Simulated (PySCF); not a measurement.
C$_{6}$H$_{12}$F$_{2}$OSi (SMILES FCC[C@]1(F)COCC[SiH2]1)

```xyz
22

F     2.4518    1.7927    0.3116
C     2.8115    0.4625    0.3461
C     1.8701   -0.3558   -0.5220
C     0.4822   -0.4813    0.1017
F     0.6459   -1.2118    1.2906
C    -0.4282   -1.3075   -0.8148
O    -1.7390   -1.4842   -0.3534
C    -2.5407   -0.3255   -0.3628
C    -2.1816    0.6595    0.7505
Si   -0.3626    1.1851    0.5877
H     3.8415    0.4100   -0.0189
H     2.7632    0.1480    1.3921
H     1.7825    0.1189   -1.4999
H     2.3029   -1.3511   -0.6511
H    -0.0263   -2.3216   -0.9102
H    -0.4335   -0.8295   -1.8081
H    -2.4678    0.1700   -1.3442
H    -3.5624   -0.6953   -0.2359
H    -2.8568    1.5123    0.7064
H    -2.3468    0.1639    1.7074
H    -0.1963    2.1142   -0.5335
H     0.1800    1.6461    1.8601
```

Geometry: GFN2-xTB.

All numbers below come from PBE0/pcSseg-1, SCF density, gas phase, non-relativistic (PySCF).

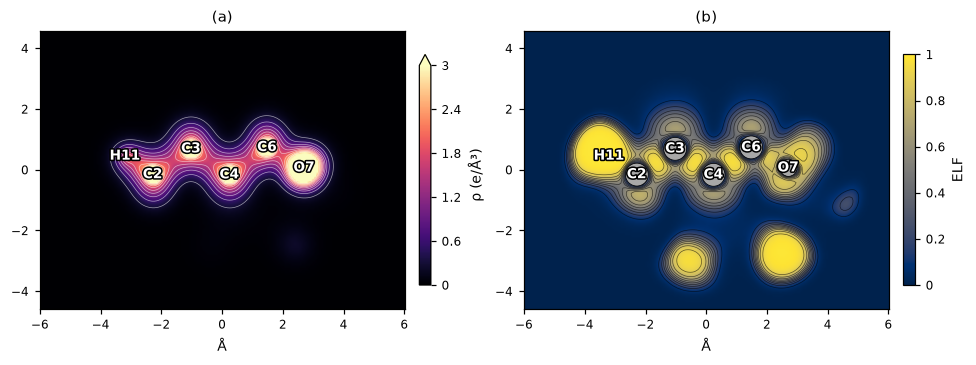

Figure 1. (a) total electron density; (b) ELF on the plane of atoms C4, C6 and O7. Grey discs cover the atomic cores in the ELF map.

> What does the map show?

The plane passes through C, O and H nuclei. C–O (1.40 Å): the density is about 2.1 e/Å³ at the midpoint, with its minimum of 1.8 e/Å³ about 0.5 Å from C; the ELF peaks at about 0.90 between the atoms; a shared but strongly polarised pair. C–C (1.52 Å): ρ is about 1.7 e/Å³ halfway; the ELF peaks at about 0.95 between the atoms (localised, covalent bonding). C–H (1.09 Å): the density is about 2.1 e/Å³ at the midpoint; the ELF climbs to about 1 towards the hydrogen, as it does in any bond to H: an ordinary covalent bond to hydrogen. The ELF also peaks beside O7, away from the bonds: lone-pair regions.

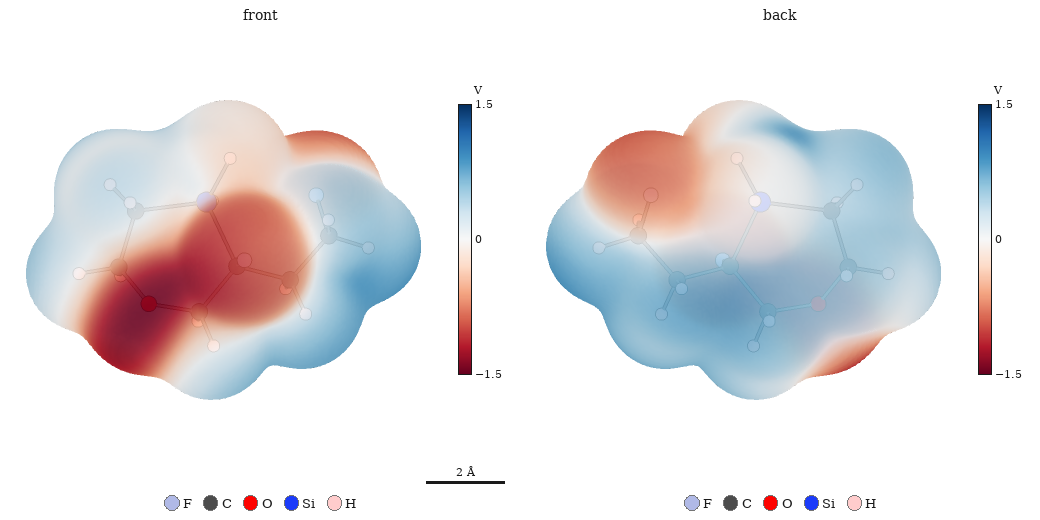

Figure 2. The molecular electrostatic potential painted on the density surface at 0.001 e/bohr³, seen from the front and from behind; red is negative and blue positive.

> Where is the surface potential most negative and most positive?

The most negative region (about −1.4 V) lies over O7, the most positive (about +0.8 V) over the C, H and Si atoms. O7 is a likely acceptor of a hydrogen bond.

> What dipole moment does the calculation give?

Its dipole moment is 1.71 D.

The PBE0/pcSseg-1 NMR shielding run behind this (22 atoms in its input) took 3.8 min of wall time on one thread of Intel Xeon at 2.5 GHz, with a peak memory of 1.1 GiB. The host was shared, so the time is rough.
